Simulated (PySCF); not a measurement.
# NiN6H18 (+2): ligand-field states

Aim: compute the ligand-field states of NiN6H18 (+2).

Computed with PySCF 2.14.0 and routines of our own; the level stands in each step. Atoms count from 0.

## (1) The starting structure

25 atoms, charge 2, states of the metal's open shell are computed; geometry from: model geometry, bond lengths from ionic radii.

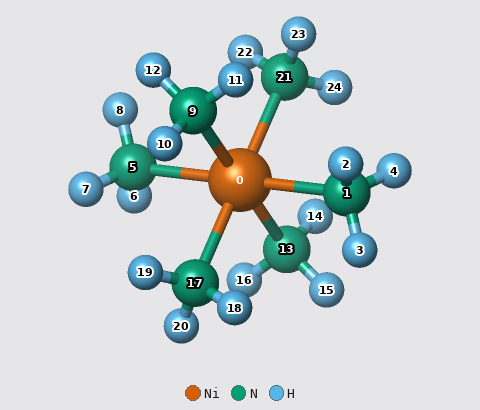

The starting geometry (nickel orange, nitrogen teal, hydrogen blue); sticks join atoms by distance alone.

## (2) Ligand-field states: state-averaged CASSCF

The job: settings as JSON, then the geometry in Å.

```
{"job": {"kind": "lf", "basis": {"metal": "x2c-TZVPall", "ligand": "x2c-SVPall"}, "nevpt": true}, "charge": 2, "metal": "Ni", "open_shell": "d8"}
Ni     0.000000     0.000000     0.000000
N      0.000000     0.000000     2.120000
H      0.942357     0.000000     2.510337
H     -0.471179     0.816105     2.510337
H     -0.471179    -0.816105     2.510337
N      0.000000     0.000000    -2.120000
H     -0.942357     0.000000    -2.510337
H      0.471179     0.816105    -2.510337
H      0.471179    -0.816105    -2.510337
N      2.120000     0.000000     0.000000
H      2.510337     0.942357     0.000000
H      2.510337    -0.471179     0.816105
H      2.510337    -0.471179    -0.816105
N     -2.120000     0.000000     0.000000
H     -2.510337    -0.942357     0.000000
H     -2.510337     0.471179     0.816105
H     -2.510337     0.471179    -0.816105
N      0.000000     2.120000     0.000000
H      0.000000     2.510337     0.942357
H      0.816105     2.510337    -0.471179
H     -0.816105     2.510337    -0.471179
N     -0.000000    -2.120000     0.000000
H     -0.000000    -2.510337    -0.942357
H      0.816105    -2.510337     0.471179
H     -0.816105    -2.510337     0.471179
```

With the program's defaults for keys left out, this is: state-averaged CASSCF of the metal d shell, SC-NEVPT2 on the averaged canonical orbitals, state-interaction spin-orbit coupling.

Launch:

```console
$ OMP_NUM_THREADS=1 python lf_run.py task.json out
```

One launch serves the whole session: the jobs run in the order shown.

The program printed:

```text
basis functions 222, electrons 86, active (8e, 5o)
stage 1: DIIS on the effective Fock matrix, level shift 0.30
cycle   1  E = -1855.0862906468  dE = -1.855e+03  max|g| = 3.450e-01
cycle   2  E = -1855.6855111081  dE = -5.992e-01  max|g| = 1.307e-01
cycle   3  E = -1855.6961477650  dE = -1.064e-02  max|g| = 1.719e-01
cycle   4  E = -1855.7333421227  dE = -3.719e-02  max|g| = 9.174e-02
cycle   5  E = -1855.7702698853  dE = -3.693e-02  max|g| = 5.328e-02
cycle   6  E = -1855.7688729841  dE =  1.397e-03  max|g| = 3.600e-02
cycle   7  E = -1855.7727538361  dE = -3.881e-03  max|g| = 2.075e-02
cycle   8  E = -1855.7740263119  dE = -1.272e-03  max|g| = 7.635e-03
cycle   9  E = -1855.7740663815  dE = -4.007e-05  max|g| = 7.251e-03
cycle  10  E = -1855.7742034817  dE = -1.371e-04  max|g| = 2.624e-03
[... 4 cycles left out ...]
cycle  15  E = -1855.7741890177  dE =  4.738e-06  max|g| = 3.645e-03
cycle  16  E = -1855.7741823373  dE =  6.680e-06  max|g| = 2.956e-03
cycle  17  E = -1855.7741676503  dE =  1.469e-05  max|g| = 3.370e-03
cycle  18  E = -1855.7741399150  dE =  2.774e-05  max|g| = 4.800e-03
cycle  19  E = -1855.7740845481  dE =  5.537e-05  max|g| = 7.608e-03
cycle  20  E = -1855.7740300567  dE =  5.449e-05  max|g| = 8.916e-03
cycle  21  E = -1855.7738541221  dE =  1.759e-04  max|g| = 1.232e-02
cycle  22  E = -1855.7734701188  dE =  3.840e-04  max|g| = 1.609e-02
cycle  23  E = -1855.7726842694  dE =  7.858e-04  max|g| = 2.539e-02
cycle  24  E = -1855.7709801612  dE =  1.704e-03  max|g| = 3.132e-02
stage 2: quasi-Newton rotations from the point of smallest gradient
cycle  26  E = -1855.7742399558  dE = -1.935e-05  max|g| = 8.671e-04
cycle  27  E = -1855.7742402924  dE = -3.366e-07  max|g| = 8.278e-04
cycle  28  E = -1855.7742405423  dE = -2.499e-07  max|g| = 4.103e-05
cycle  29  E = -1855.7742405503  dE = -8.028e-09  max|g| = 1.302e-05
cycle  30  E = -1855.7742405515  dE = -1.136e-09  max|g| = 3.269e-06
converged average energy = -1855.7742405515

 mult deg   label        CASSCF/cm-1   NEVPT2/cm-1
   3   1   3Ag                 0.0           0.0
   3   1   3Ag              9126.0       12517.4
   3   2   3Eg              9164.3       12567.2
   1   2   1Eg             18496.3       16495.3
   3   1   3Ag             15535.4       20625.3
   3   2   3Eg             15559.3       20643.5
   1   1   1Ag             26847.0       28378.3
   1   2   1Eg             26881.7       28427.2
   1   1   1Ag             29938.5       28574.5
   3   1   3Ag             30726.8       32653.6
   3   2   3Eg             30812.8       32778.4
   1   1   1Ag             33464.7       34510.5
   1   2   1Eg             33494.4       34550.9
   1   2   1Eg             39869.5       43937.1
   1   2   1Eg             40503.9       44469.0
   1   1   1Ag             40569.2       44552.2
   1   1   1Ag             73137.0       69652.9

spin-orbit levels / cm-1
      0.00  x2  3Ag 0.99
      0.20  x1  3Ag 0.99
  12225.77  x2  3Eg 0.58 3Ag 0.38
  12398.86  x1  3Ag 0.70 3Eg 0.29
  12422.66  x2  3Eg 0.84 3Ag 0.16
  12773.53  x2  3Eg 0.54 3Ag 0.44
  12798.69  x1  3Eg 0.99
  12948.61  x1  3Eg 0.71 3Ag 0.29
  16527.07  x2  1Eg 0.94
  19783.49  x1  3Eg 0.66 3Ag 0.34
  20309.42  x2  3Ag 0.51 3Eg 0.49
  20315.94  x1  3Eg 0.99
  21166.38  x1  3Ag 0.66 3Eg 0.34
  21177.28  x2  3Eg 0.82 3Ag 0.17
  21379.64  x2  3Eg 0.65 3Ag 0.30
  28269.39  x1  1Ag 0.94 3Ag 0.04
  28318.74  x2  1Eg 0.94 3Eg 0.04
  28698.92  x1  1Ag 0.99
  32559.17  x2  3Eg 0.51 3Ag 0.49
  32722.12  x1  3Ag 0.71 3Eg 0.23 1Ag 0.05
  32790.21  x2  3Eg 0.81 3Ag 0.14 1Eg 0.05
  33074.06  x2  3Eg 0.63 3Ag 0.36
  33127.42  x1  3Eg 0.99
  33326.70  x1  3Eg 0.75 3Ag 0.25
  34623.05  x1  1Ag 0.99
  34662.82  x2  1Eg 0.99
  44051.69  x2  1Eg 1.00
  44572.84  x2  1Eg 1.00
  44655.99  x1  1Ag 1.00
  69797.97  x1  1Ag 1.00
```

It took 26 s on 1 thread of Arm Neoverse V2, shared host; peak memory 0.59 GiB.

In short:

| quantity | value |
| --- | --- |
| spin-orbit constant ζ | 646 cm⁻¹ |

Powder susceptibility:

| T (K) | χT (cm³ K/mol) | μ(eff) |
| --- | --- | --- |
| 2 | 1.192 | 3.09 |
| 5 | 1.193 | 3.09 |
| 10 | 1.194 | 3.09 |
| 20 | 1.196 | 3.09 |
| 30 | 1.197 | 3.09 |
| 50 | 1.200 | 3.10 |
| 75 | 1.203 | 3.10 |
| 100 | 1.207 | 3.11 |
| 150 | 1.214 | 3.12 |
| 200 | 1.221 | 3.12 |
| 250 | 1.228 | 3.13 |
| 300 | 1.235 | 3.14 |

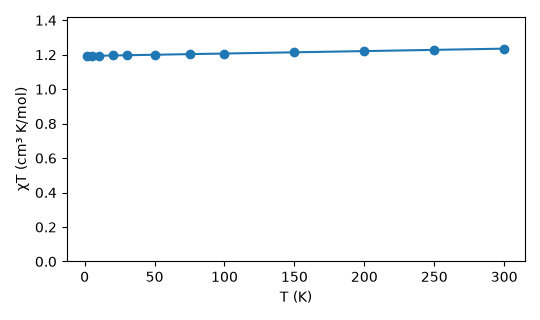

χT against temperature.

The fields below are evaluated on a grid from the run's orbitals.

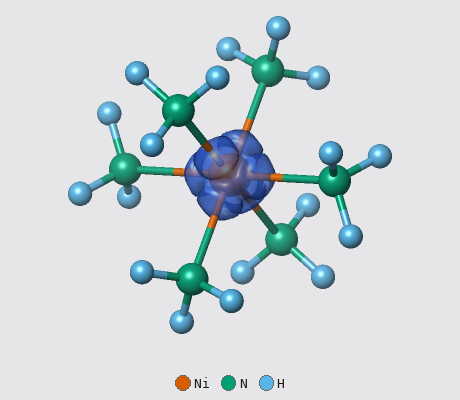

Spin density at ±0.2 e/Å³ (alpha excess blue, beta excess red).

In these pictures sticks join atoms by distance alone, so bonds to metals can be missing or extra.

## (3) Ligand-field states: state-averaged CASSCF (axial bond length × 0.9)

The job: settings as JSON, then the geometry in Å.

```
{"job": {"kind": "lf", "basis": {"metal": "x2c-TZVPall", "ligand": "x2c-SVPall"}, "nevpt": true, "reuse": true}, "charge": 2, "metal": "Ni", "open_shell": "d8"}
Ni     0.000000     0.000000     0.000000
N      0.000000     0.000000     1.908000
H      0.942357     0.000000     2.298337
H     -0.471179     0.816105     2.298337
H     -0.471179    -0.816105     2.298337
N      0.000000     0.000000    -1.908000
H     -0.942357     0.000000    -2.298337
H      0.471179     0.816105    -2.298337
H      0.471179    -0.816105    -2.298337
N      2.120000     0.000000     0.000000
H      2.510337     0.942357     0.000000
H      2.510337    -0.471179     0.816105
H      2.510337    -0.471179    -0.816105
N     -2.120000     0.000000     0.000000
H     -2.510337    -0.942357     0.000000
H     -2.510337     0.471179     0.816105
H     -2.510337     0.471179    -0.816105
N      0.000000     2.120000     0.000000
H      0.000000     2.510337     0.942357
H      0.816105     2.510337    -0.471179
H     -0.816105     2.510337    -0.471179
N     -0.000000    -2.120000     0.000000
H     -0.000000    -2.510337    -0.942357
H      0.816105    -2.510337     0.471179
H     -0.816105    -2.510337     0.471179
```

Level: state-averaged CASSCF of the metal d shell, SC-NEVPT2 on the averaged canonical orbitals, state-interaction spin-orbit coupling.

The program printed:

```text
basis functions 222, electrons 86, active (8e, 5o)
start from the orbitals of the previous structure
stage 1: DIIS on the effective Fock matrix, level shift 0.30
cycle   1  E = -1851.2887019916  dE = -1.851e+03  max|g| = 4.913e+00
cycle   2  E = -1855.4786027320  dE = -4.190e+00  max|g| = 3.962e-01
cycle   3  E = -1855.6721517807  dE = -1.935e-01  max|g| = 2.544e-01
cycle   4  E = -1855.7173712813  dE = -4.522e-02  max|g| = 6.159e-02
cycle   5  E = -1855.7151486442  dE =  2.223e-03  max|g| = 6.935e-02
cycle   6  E = -1855.7234150976  dE = -8.266e-03  max|g| = 1.791e-02
cycle   7  E = -1855.7236834413  dE = -2.683e-04  max|g| = 9.596e-03
cycle   8  E = -1855.7238123725  dE = -1.289e-04  max|g| = 4.104e-03
cycle   9  E = -1855.7238798573  dE = -6.748e-05  max|g| = 2.652e-03
cycle  10  E = -1855.7238988694  dE = -1.901e-05  max|g| = 1.059e-03
...
cycle  28  E = -1855.7239057453  dE =  1.967e-08  max|g| = 1.505e-04
cycle  29  E = -1855.7239057072  dE =  3.814e-08  max|g| = 2.065e-04
cycle  30  E = -1855.7239056387  dE =  6.846e-08  max|g| = 2.669e-04
cycle  31  E = -1855.7239055157  dE =  1.231e-07  max|g| = 3.632e-04
cycle  32  E = -1855.7239052807  dE =  2.350e-07  max|g| = 5.178e-04
cycle  33  E = -1855.7239048313  dE =  4.494e-07  max|g| = 7.365e-04
cycle  34  E = -1855.7239039871  dE =  8.442e-07  max|g| = 1.037e-03
stage 2: quasi-Newton rotations from the point of smallest gradient
cycle  36  E = -1855.7239057930  dE = -1.430e-08  max|g| = 1.713e-05
cycle  37  E = -1855.7239057932  dE = -2.212e-10  max|g| = 2.314e-05
cycle  38  E = -1855.7239057934  dE = -1.783e-10  max|g| = 1.100e-06
converged average energy = -1855.7239057934

 mult deg   label        CASSCF/cm-1   NEVPT2/cm-1
   3   1   3Ag                 0.0           0.0
   3   1   3Ag              9129.6       12604.0
   1   1   1Ag             16879.2       13912.8
   1   1   1Ag             18291.0       16175.1
   3   1   3Ag             12089.8       16194.3
   3   1   3Ag             12097.4       16199.0
   3   1   3Ag             18741.7       24301.7
   3   1   3Ag             18753.4       24326.0
   3   1   3Ag             20167.8       26696.4
   1   1   1Ag             26894.6       28365.3
   1   1   1Ag             29267.9       31157.1
   1   1   1Ag             29262.8       31160.0
   1   1   1Ag             31963.3       31262.8
   3   1   3Ag             33383.4       36883.2
   3   1   3Ag             33437.5       36957.2
   1   1   1Ag             34973.6       36997.2
   1   1   1Ag             34970.2       37002.6
   3   1   3Ag             35395.4       38581.5
   1   1   1Ag             38332.2       40750.9
   1   1   1Ag             43853.2       49292.1
   1   1   1Ag             44230.3       49594.8
   1   1   1Ag             44356.2       49839.9
   1   1   1Ag             44917.4       50268.9
   1   1   1Ag             44949.9       50310.9
   1   1   1Ag             76341.4       74231.1

spin-orbit levels / cm-1
      0.00  x1  3Ag 1.00
      0.06  x1  3Ag 1.00
      5.76  x1  3Ag 1.00
  12471.93  x1  3Ag 0.96
  12639.04  x1  3Ag 0.99
  12639.20  x1  3Ag 0.99
  13663.62  x1  1Ag 0.90 3Ag 0.05 3Ag 0.05
  16122.88  x1  1Ag 0.39 3Ag 0.30 3Ag 0.27
  16172.46  x1  3Ag 0.50 3Ag 0.49
  16251.09  x1  3Ag 0.98
  16255.81  x1  3Ag 0.98
  16313.71  x1  3Ag 0.50 3Ag 0.50
  16324.90  x1  1Ag 0.57 3Ag 0.22 3Ag 0.20
  16503.12  x1  3Ag 0.45 3Ag 0.44 1Ag 0.10
  23674.59  x1  3Ag 0.49 3Ag 0.48
  23744.69  x1  3Ag 0.51 3Ag 0.49
  24359.55  x1  3Ag 0.99
  24383.71  x1  3Ag 0.99
  25017.38  x1  3Ag 0.50 3Ag 0.49
  25151.62  x1  3Ag 0.50 3Ag 0.48
  26794.44  x1  3Ag 0.98
  26794.56  x1  3Ag 0.98
  26820.39  x1  3Ag 0.95
  28387.41  x1  1Ag 0.98
  31151.79  x1  1Ag 0.97
  31153.21  x1  1Ag 0.97
  31416.37  x1  1Ag 0.98
  36566.43  x1  3Ag 0.51 1Ag 0.46
  36601.34  x1  1Ag 0.49 3Ag 0.47
  36764.27  x1  3Ag 0.57 3Ag 0.42
```

Wall time 25 s (1 thread of Arm Neoverse V2, shared host); peak memory 0.6 GiB.

In short:

| quantity | value |
| --- | --- |
| spin-orbit constant ζ | 643 cm⁻¹ |

Powder susceptibility:

| T (K) | χT (cm³ K/mol) | μ(eff) |
| --- | --- | --- |
| 2 | 0.862 | 2.62 |
| 20 | 1.153 | 3.04 |
| 100 | 1.169 | 3.06 |
| 300 | 1.192 | 3.09 |

## (4) Ligand-field states: state-averaged CASSCF (axial bond length × 0.95)

Settings changed since step 3:

```diff
@@ -2,10 +2,10 @@
 Ni     0.000000     0.000000     0.000000
-N      0.000000     0.000000     1.908000
-H      0.942357     0.000000     2.298337
-H     -0.471179     0.816105     2.298337
-H     -0.471179    -0.816105     2.298337
-N      0.000000     0.000000    -1.908000
-H     -0.942357     0.000000    -2.298337
-H      0.471179     0.816105    -2.298337
-H      0.471179    -0.816105    -2.298337
+N      0.000000     0.000000     2.014000
+H      0.942357     0.000000     2.404337
+H     -0.471179     0.816105     2.404337
+H     -0.471179    -0.816105     2.404337
+N      0.000000     0.000000    -2.014000
+H     -0.942357     0.000000    -2.404337
+H      0.471179     0.816105    -2.404337
+H      0.471179    -0.816105    -2.404337
 N      2.120000     0.000000     0.000000
```

Level: state-averaged CASSCF of the metal d shell, SC-NEVPT2 on the averaged canonical orbitals, state-interaction spin-orbit coupling.

The program printed:

```text
basis functions 222, electrons 86, active (8e, 5o)
start from the orbitals of the previous structure
stage 1: DIIS on the effective Fock matrix, level shift 0.30
cycle   1  E = -1853.9406087150  dE = -1.854e+03  max|g| = 3.182e+00
cycle   2  E = -1855.6711328016  dE = -1.731e+00  max|g| = 2.299e-01
cycle   3  E = -1855.7420994533  dE = -7.097e-02  max|g| = 1.104e-01
cycle   4  E = -1855.7460261879  dE = -3.927e-03  max|g| = 7.984e-02
cycle   5  E = -1855.7540691636  dE = -8.043e-03  max|g| = 2.161e-02
cycle   6  E = -1855.7541033742  dE = -3.421e-05  max|g| = 2.426e-02
cycle   7  E = -1855.7544232094  dE = -3.198e-04  max|g| = 1.976e-02
cycle   8  E = -1855.7546824477  dE = -2.592e-04  max|g| = 1.156e-02
cycle   9  E = -1855.7548648131  dE = -1.824e-04  max|g| = 6.038e-03
cycle  10  E = -1855.7549149003  dE = -5.009e-05  max|g| = 4.847e-03
cycle  11  E = -1855.7549445479  dE = -2.965e-05  max|g| = 3.760e-03
cycle  12  E = -1855.7549472648  dE = -2.717e-06  max|g| = 3.693e-03
cycle  13  E = -1855.7549488528  dE = -1.588e-06  max|g| = 3.574e-03
cycle  14  E = -1855.7549512353  dE = -2.383e-06  max|g| = 3.279e-03
cycle  15  E = -1855.7549535050  dE = -2.270e-06  max|g| = 2.954e-03
cycle  16  E = -1855.7549503624  dE =  3.143e-06  max|g| = 3.599e-03
cycle  17  E = -1855.7549500646  dE =  2.979e-07  max|g| = 3.666e-03
cycle  18  E = -1855.7549495226  dE =  5.420e-07  max|g| = 3.695e-03
cycle  19  E = -1855.7549487341  dE =  7.884e-07  max|g| = 3.636e-03
cycle  20  E = -1855.7549477539  dE =  9.803e-07  max|g| = 3.541e-03
cycle  21  E = -1855.7549450645  dE =  2.689e-06  max|g| = 3.605e-03
cycle  22  E = -1855.7549407254  dE =  4.339e-06  max|g| = 3.799e-03
cycle  23  E = -1855.7549349904  dE =  5.735e-06  max|g| = 3.970e-03
cycle  24  E = -1855.7549259341  dE =  9.056e-06  max|g| = 4.353e-03
cycle  25  E = -1855.7549318267  dE = -5.893e-06  max|g| = 4.024e-03
cycle  26  E = -1855.7549158251  dE =  1.600e-05  max|g| = 4.707e-03
stage 2: quasi-Newton rotations from the point of smallest gradient
cycle  28  E = -1855.7549639415  dE = -1.044e-05  max|g| = 1.338e-03
cycle  29  E = -1855.7549645732  dE = -6.317e-07  max|g| = 1.160e-03
cycle  30  E = -1855.7549649628  dE = -3.897e-07  max|g| = 4.213e-05
cycle  31  E = -1855.7549649643  dE = -1.437e-09  max|g| = 6.841e-06
converged average energy = -1855.7549649643

 mult deg   label        CASSCF/cm-1   NEVPT2/cm-1
   3   1   3Ag                 0.0           0.0
   3   1   3Ag              9132.2       12552.6
   3   1   3Ag             10605.7       14424.6
   3   1   3Ag             10621.7       14442.4
   1   1   1Ag             18151.8       15885.3
   1   1   1Ag             18438.2       16385.7
   3   1   3Ag             16953.0       22220.2
   3   1   3Ag             16951.2       22228.0
   3   1   3Ag             17654.2       23425.7
   1   1   1Ag             26921.1       28422.6
   1   1   1Ag             30570.2       29347.5
   1   1   1Ag             28228.9       30121.0
   1   1   1Ag             28243.5       30135.3
   3   1   3Ag             31862.1       34471.9
   3   1   3Ag             31921.7       34556.4
   1   1   1Ag             33879.2       35202.0
   1   1   1Ag             33891.8       35213.2
   3   1   3Ag             32897.7       35418.4
   1   1   1Ag             35740.2       37429.0
   1   1   1Ag             41645.4       46351.7
   1   1   1Ag             41904.7       46624.6
   1   1   1Ag             42157.2       46773.3
   1   1   1Ag             42503.5       47107.5
   1   1   1Ag             42545.5       47162.2
   1   1   1Ag             74560.8       71694.8

spin-orbit levels / cm-1
      0.00  x1  3Ag 1.00
      0.09  x1  3Ag 1.00
      3.29  x1  3Ag 1.00
  12398.65  x1  3Ag 0.94
  12576.64  x1  3Ag 0.98
  12576.70  x1  3Ag 0.98
  14022.48  x1  3Ag 0.44 3Ag 0.41 1Ag 0.14
  14413.34  x1  3Ag 0.56 3Ag 0.44
  14491.19  x1  3Ag 0.97
  14508.50  x1  3Ag 0.97
  14538.64  x1  3Ag 0.51 3Ag 0.48
  14556.90  x1  3Ag 0.53 3Ag 0.41 3Ag 0.04
  16177.01  x1  1Ag 0.85 3Ag 0.07 3Ag 0.07
  16446.14  x1  1Ag 0.95
  21590.91  x1  3Ag 0.45 3Ag 0.45 3Ag 0.09
  21784.38  x1  3Ag 0.50 3Ag 0.49
  22217.90  x1  3Ag 0.93 3Ag 0.07
  22225.92  x1  3Ag 0.93 3Ag 0.07
  22847.21  x1  3Ag 0.50 3Ag 0.49
  23010.04  x1  3Ag 0.49 3Ag 0.48
  23616.90  x1  3Ag 0.92 3Ag 0.05
  23617.33  x1  3Ag 0.92 3Ag 0.05
  23750.94  x1  3Ag 0.88 3Ag 0.04 3Ag 0.04
  28385.05  x1  1Ag 0.97
  29481.69  x1  1Ag 0.99
  30030.53  x1  1Ag 0.95
  30046.63  x1  1Ag 0.95
  34348.08  x1  3Ag 0.58 3Ag 0.42
  34473.66  x1  3Ag 0.64 3Ag 0.33
  34549.20  x1  3Ag 0.85 1Ag 0.09
```

Wall time 22 s (1 thread of Arm Neoverse V2, shared host); peak memory 0.6 GiB.

From this job:

| quantity | value |
| --- | --- |
| spin-orbit constant ζ | 645 cm⁻¹ |

Powder susceptibility:

| T (K) | χT (cm³ K/mol) | μ(eff) |
| --- | --- | --- |
| 2 | 0.998 | 2.83 |
| 20 | 1.174 | 3.06 |
| 100 | 1.187 | 3.08 |
| 300 | 1.212 | 3.11 |

[end of part 1 of 2]
